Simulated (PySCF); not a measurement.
# Run report: GeClF, EPR calculation

- system: GeClF, multiplicity 3, SMILES [F][Ge][Cl]
- method: UKS BHandHLYP, IGLO-III on Cl F, def2-TZVP-core on Ge, non-relativistic, mean-field spin-orbit, GIAO (PySCF 2.14.0)

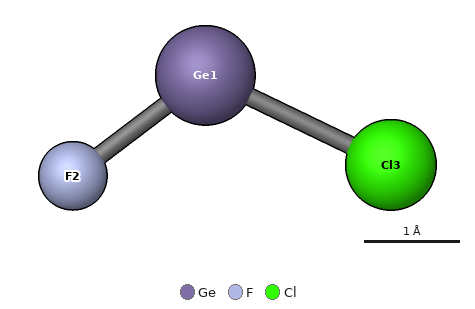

*The structure (ball-and-stick view, seen on its broad side; atoms are numbered from 1 in the order of the input). Sticks mark near contacts.*

**The input**
```
{"job": {"kind": "epr", "xc": "BHandHLYP"}, "charge": 0, "multiplicity": 3}
Ge    -0.213186     0.648475     0.022453
F     -1.567321    -0.458689    -0.016286
Cl     1.775032    -0.222169    -0.012793
```

The first line tells a small driver script what to run in PySCF; the rest is the geometry in Å.

Launched with:
```bash
OMP_NUM_THREADS=1 python <driver script> task.json out
```

**What the program printed**
```
UKS, coarse grid
  cycle   1  E = -2636.90997459  |g| = 1.14e+00
  cycle   2  E = -2636.82444669  |g| = 9.27e-01
  cycle   3  E = -2637.00248844  |g| = 3.24e-01
  cycle   4  E = -2637.02935407  |g| = 6.71e-02
  cycle   5  E = -2637.03030265  |g| = 1.51e-02
  cycle   6  E = -2637.03040466  |g| = 3.00e-03
  cycle   7  E = -2637.03041506  |g| = 1.10e-03
  cycle   8  E = -2637.03041756  |g| = 6.02e-04
UKS, final grid
  cycle   1  E = -2637.03043115  |g| = 4.79e-04
  cycle   2  E = -2637.03043127  |g| = 5.41e-04
  cycle   3  E = -2637.03043138  |g| = 1.17e-04
  cycle   4  E = -2637.03043141  |g| = 8.05e-05
  cycle   5  E = -2637.03043142  |g| = 2.45e-05
  cycle   6  E = -2637.03043142  |g| = 7.03e-06
E = -2637.03043142 Eh   <S^2> = 2.0076 (exact 2.0000)
g shifts (ppm)      1          2          3
  rmc          -235       -235       -235
  gc             45         33          3
  oz_so      -26398      -6306       3404
  total      -26588      -6508       3172
hyperfine (MHz)  atom isotope    a_iso     a_fc   dipolar eigenvalues
    0  73Ge    -364.83    -369.82    -39.73      7.61     32.13
    1   19F     192.09     185.78   -177.26    -19.16    196.41
    2  35Cl      14.43      12.55    -33.11    -13.33     46.45
zero-field splitting (cm-1)  D = 12.0677  E = 1.6602  (spin-spin -0.1861, spin-orbit 12.2511)
```

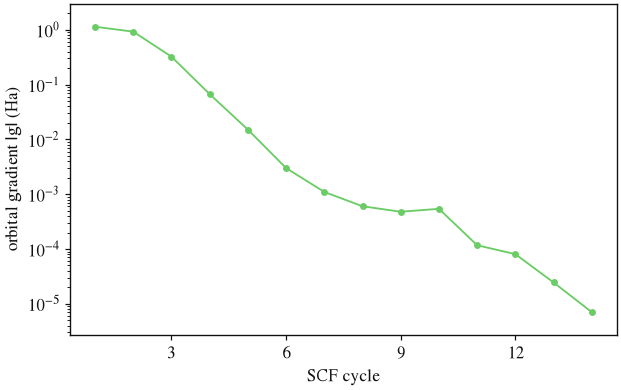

*Convergence of the self-consistent field: orbital gradient |g| against the SCF cycle.*

All cycles printed in the log are drawn one after another.

**Results in brief**

| quantity | value |
| --- | --- |
| outcome | converged |
| total energy | −2637.030431 hartree |
| ⟨S²⟩ | 2.008 |
| isotropic g | 1.9923 |
| hardware | 1 CPU thread, shared host |
| wall time | 45 s |
| peak memory | 0.7 GiB |

Hardware: one thread of Arm Neoverse V2. The machine was shared with other jobs.
